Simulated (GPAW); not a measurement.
**SnH₃Cl: property calculation**

System: SnH₃Cl, SMILES [Cl][SnH3].
Method: PBE/real-space grid, RKS, scalar-relativistic datasets (GPAW 26.7.0).

The geometry comes from this level: PBE0-D4/def2-TZVP.

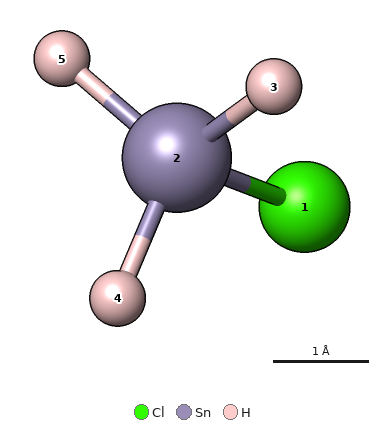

*The structure (ball-and-stick view, seen at a tilt; atoms are numbered from 1 in the order of the input). Sticks mark near contacts.*

The input (mol_sp.py):
```python
import numpy as np
from ase.io.zmatrix import parse_zmatrix
from ase.units import Debye
from gpaw import GPAW

zmat = """
Cl
Sn 1 r2
H 2 r3 1 a3
H 2 r4 3 a4 1 d4
H 2 r5 3 a5 4 d5
"""
values = dict(r2=2.333742, r3=1.700008, a3=106.05414, r4=1.700058, a4=112.6596, d4=115.59198, r5=1.699993, a5=112.66156, d5=128.81151)
atoms = parse_zmatrix(zmat, defs=values)
atoms.center(vacuum=4.5)

calc = GPAW(mode='fd', xc='PBE', h=0.18, maxiter=150, txt='-')
atoms.calc = calc

energy = atoms.get_potential_energy()
print(f'Energy                  {energy:.5f} eV')
forces = atoms.get_forces()
print('Forces (eV/Ang)')
for symbol, f in zip(atoms.symbols, forces):
    print(f'{symbol:2} {f[0]:9.4f} {f[1]:9.4f} {f[2]:9.4f}')
dipole = atoms.get_dipole_moment() / Debye
print(f'Dipole                  {np.linalg.norm(dipole):.3f} D')
homo, lumo = calc.get_homo_lumo()
print(f'HOMO                    {homo:.3f} eV')
print(f'LUMO = {lumo:.3f} eV')
print(f'Gap = {lumo - homo:.3f} eV')
```

Command:
```bash
python mol_sp.py > mol_sp.log
```

The program's output:
```
__  _  _
 | _ |_)|_||  |
 |__||  | ||/\| - 26.7.0

units:  Angstrom and eV
cores:  1
OpenMP: False

Versions:
  Python: 3.12.14
  ASE:    3.29.0
  Numpy:  2.5.5
  Scipy:  1.18.1
  Libxc:  7.0.0

        _gpaw.cpython-312-aarch64-linux-gnu.so

Input parameters:
  mode=FD(),
  h=0.18,
  maxiter=150,
  xc=XC(name='PBE')

Diagonalizing LCAO Hamiltonian
Converting LCAO to fd mode
        .----------------------------.
       /|                            |
      / |                            |
     /  |                            |
    /   |                            |
   /    |                            |
  /     |                            |
 *      |                            |
 |      |                            |
 |      |                            |
 |      |             HH             |
 |      |      Cl    Sn              |
 |      |                            |
 |      |                            |
 |      |             H              |
 |      .----------------------------.
 |     /                            /
 |    /                            /
 |   /                            /
 |  /                            /
 | /                            /
 |/                            /
 *----------------------------*

Atoms  # Å, Bohr magnetons
|   | symbol |        x |        y |        z |    initial magnetic moments |
|---|--------|----------|----------|----------|-----------------------------|
| 0 |     Cl | 4.500000 | 5.316869 | 5.914917 | ( 0.0000,  0.0000,  0.0000) |
| 1 |     Sn | 6.833742 | 5.316869 | 5.914917 | ( 0.0000,  0.0000,  0.0000) |
| 2 |      H | 7.303872 | 6.950578 | 5.914917 | ( 0.0000,  0.0000,  0.0000) |
| 3 |      H | 7.303859 | 4.500049 | 4.500000 | ( 0.0000,  0.0000,  0.0000) |
| 4 |      H | 7.303925 | 4.500000 | 7.329707 | ( 0.0000,  0.0000,  0.0000) |

Unit cell  # Å
| periodic |         x |         y |         z |   lengths |    angles |
|----------|-----------|-----------|-----------|-----------|-----------|
|       no | 11.803925 |  0.000000 |  0.000000 | 11.803925 | 90.000000 |
|       no |  0.000000 | 11.450578 |  0.000000 | 11.450578 | 90.000000 |
|       no |  0.000000 |  0.000000 | 11.829707 | 11.829707 | 90.000000 |

Number of symmetries: 1
Symmetry operations  # r_c * U_cc + t_c -> r_c
|   | kind |            matrix            |
|---|------|------------------------------|
| 0 |  E   |  1, 0, 0,  0, 1, 0,  0, 0, 1 |

BZ-sampling:
  Number of BZ points: 1
  Number of IBZ points: 1

  Monkhorst-Pack size: [1, 1, 1]
  Monkhorst-Pack shift: [0, 0, 0]

K-points  # in reciprocal-cell coordinates
|   |                                coordinates |     weight |
|---|--------------------------------------------|------------|
| 0 | (  0.00000000,   0.00000000,   0.00000000) | 1.00000000 |

Uniform wave function grid shape: (np.int64(63), np.int64(63), np.int64(63))
Spin-components: 1 (collinear spins)
Bands:           16
Projectors:      20
Spin-degeneracy: 2
Datatype:        float64

  Storage: CPU
  Wave functions: 32_006_016 bytes (32_006_016 per core)

Parallelization:
  kpt:    1
  domain: 1
  band:   1

Density:
  Valence electrons: 24.0
  Components: 1
  Grid points: [64 64 64]
  Charge: 0.0  # |e|

Potential:
  Grid points: [64 64 64]

species:
  Cl:
    name:    Chlorine
    Z:       17.0
    valence: 7
    core:    10
    charge:  0.0  # [|e|]
    file:    Cl.PBE.gz
    compensation charges:
      type: gauss
      rc: 0.25  # [Å]
      lmax: 2
    cutoffs:
      filter: 1.40  # [Å]
      core: 1.49  # [Å]
    projectors
    | kind |    occ | energy [eV] | rcut [Å] |
    |------|--------|-------------|----------|
    |   3s |  2.000 |     -20.689 |    0.794 |
    |   3p |  5.000 |      -8.594 |    0.794 |
    |    s |        |       6.523 |    0.794 |
    |    p |        |      18.617 |    0.794 |
    |    d |        |       0.000 |    0.794 |

    Using partial waves for Cl as LCAO basis

  Sn:
    name:    Tin
    Z:       50.0
    valence: 14
    core:    36
    charge:  0.0  # [|e|]
    file:    Sn.PBE.gz
    compensation charges:
      type: gauss
      rc: 0.38  # [Å]
      lmax: 2
    cutoffs:
      filter: 2.23  # [Å]
      core: 2.35  # [Å]
    projectors
    | kind |    occ | energy [eV] | rcut [Å] |
    |------|--------|-------------|----------|
    |   5s |  2.000 |     -10.538 |    1.201 |
    |   5p |  2.000 |      -3.696 |    1.270 |
    |   4d | 10.000 |     -25.845 |    1.185 |
    |    s |        |      16.674 |    1.201 |
    |    p |        |      23.515 |    1.270 |
    |    d |        |       1.367 |    1.185 |

    Using partial waves for Sn as LCAO basis

  H:
    name:    Hydrogen
    Z:       1.0
    valence: 1
    core:    0
    charge:  0.0  # [|e|]
    file:    H.PBE.gz
    compensation charges:
      type: gauss
      rc: 0.15  # [Å]
      lmax: 2
    cutoffs:
      filter: 0.85  # [Å]
      core: 0.53  # [Å]
    projectors
    | kind |    occ | energy [eV] | rcut [Å] |
    |------|--------|-------------|----------|
    |   1s |  1.000 |      -6.494 |    0.476 |
    |    s |        |      20.717 |    0.476 |
    |    p |        |       0.000 |    0.476 |

    Using partial waves for H as LCAO basis

Reference energy: -180603.113190  # eV

eigensolver:
  PPCG
  Converge bands: occupied
  niter=2

density mixing:
  MSR1-Mixer
  Pratt-step length: 0.05
  Maximum mixing coefficient: 0.75
  Old densities: 10
  SVD Regularization: 0.005
  Good broyden scale: 1.0
  Trust region scale: 1.0
  Backstep threshold: 4.0
  History deletion threshold: 6.0
  Fourier metric: weight=20.0, sigma=0.015

occupation numbers:
  # Zero width

FastPoissonSolver using
    Stencil: 6*3+1=19 point O(h^6) finite-difference Laplacian
    FFT axes: []
    FST axes: [np.int64(0), np.int64(1), np.int64(2)]

xc functional:
  name: PBE with 2 nearest neighbor stencil
interpolation: tri-quintic # 5. degree polynomial

Initialization done in: 1.813 s

convergence criteria:
- Maximum [total energy] change in last 3 cyles: 0.0005 eV / valence electron
- Maximum integral of absolute [dens]ity change: 0.0001 electrons / valence electron
- Maximum integral of absolute [eigenst]ate change: 4e-08 eV^2 / valence electron
maximum number of iterations: 150

SCF iterations
|iter     |     time |      energy | eigst |  dens |
|---------|----------|-------------|-------|-------|
|iter:   1| 00:00:02 |  -17.145712 | +0.69 |       |
|iter:   2| 00:00:04 |  -17.064466 | -0.49 | -0.96 |
|iter:   3| 00:00:05 |  -16.358097 | -0.21 | -0.99 |
|iter:   4| 00:00:06 |  -16.237243 | -0.26 | -1.50 |
|iter:   5| 00:00:07 |  -16.241240 | -1.28 | -1.91 |
|iter:   6| 00:00:09 |  -16.244099c| -1.84 | -2.26 |
|iter:   7| 00:00:10 |  -16.244420c| -2.63 | -2.66 |
|iter:   8| 00:00:11 |  -16.244453c| -3.49 | -3.23 |
|iter:   9| 00:00:13 |  -16.244460c| -4.26 | -3.79 |
|iter:  10| 00:00:14 |  -16.244462c| -5.00 | -4.24c|
|iter:  11| 00:00:15 |  -16.244462c| -5.53 | -4.78c|
|iter:  12| 00:00:17 |  -16.244462c| -6.06 | -5.04c|
|iter:  13| 00:00:18 |  -16.244462c| -6.43 | -5.30c|
|iter:  14| 00:00:20 |  -16.244462c| -7.15 | -5.47c|
|iter:  15| 00:00:20 |  -16.244462c| -7.51c| -5.95c|

Converged in 15 steps
SCF loop duration: 19.074 s (1.272 s/step)
Energy contributions relative to reference atoms: (reference = -180603.113190)

Energy contributions:
  Kinetic:          20.300500
  Coulomb:         -22.271847
  Zero:              0.114812
  External:          0.000000
  Xc:              -14.387927
  Entropy:           0.000000
  Spinorbit:         0.000000
  ----------------------------
  Free energy:     -16.244462
  Extrapolated:    -16.244462

dipole moment: (0.506021, -0.000331, 0.000032)  # |e|*Ang

Fermi level: -4.553
Eigenvalues  # (at kpt = [0.000, 0.000, 0.000])
| band index |      eig [eV] | occ [0-2] |
|------------|---------------|-----------|
|          0 |       -26.550 |     2.000 |
|        ... |               |           |
|          4 |       -26.309 |     2.000 |
|          5 |       -19.885 |     2.000 |
|          6 |       -13.186 |     2.000 |
|          7 |        -8.856 |     2.000 |
|          8 |        -8.763 |     2.000 |
|          9 |        -8.763 |     2.000 |
|         10 |        -7.321 |     2.000 |
|         11 |        -7.321 |     2.000 |
|         12 |        -1.785 |     0.000 |
|         13 |        -1.114 |     0.000 |
|         14 |        -0.181 |     0.000 |
|         15 |        -0.150 |     0.000 |

Gap: 5.537 eV
Transition (v -> c):
  (s=0, k=0, n=11, [0.00, 0.00, 0.00]) -> (s=0, k=0, n=12, [0.00, 0.00, 0.00])
No difference between direct/indirect transitions
vacuum-level: 0.000  # V
Energy                  -16.24446 eV

Forces  # eV/Ang
|        x |        y |        z |
|----------|----------|----------|
| -0.33432 |  0.00842 |  0.00004 |  # Cl   0
|  0.18578 |  0.01616 | -0.00087 |  # Sn   1
|  0.04643 |  0.18490 |  0.00002 |  # H    2
|  0.05246 | -0.09046 | -0.15685 |  # H    3
|  0.05262 | -0.09086 |  0.15761 |  # H    4

Force computation time: 0.092  # s
Forces (eV/Ang)
Cl   -0.3343    0.0084    0.0000
Sn    0.1858    0.0162   -0.0009
H     0.0464    0.1849    0.0000
H     0.0525   -0.0905   -0.1569
H     0.0526   -0.0909    0.1576
Dipole                  2.431 D
HOMO                    -7.321 eV
LUMO = -1.785 eV
Gap = 5.537 eV
```

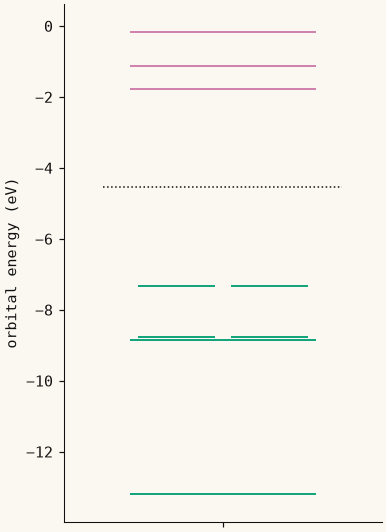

*Orbital energies near the frontier; the dotted line parts filled from empty levels, and levels within 0.02 eV of each other stand side by side.*

Highest filled −7.32 eV, lowest empty −1.78 eV, 5.54 eV apart.

Key numbers:

```csv
quantity,value
outcome,converged
energy relative to the program's reference atoms,−16.2445 eV
largest force,0.334 eV/Å
HOMO,−7.32 eV
LUMO,−1.78 eV
dipole moment,2.43 D
hardware,"1 thread of Arm Neoverse V1, 24 GiB of memory available, shared host"
wall time,22 s
peak memory,0.69 GiB
```
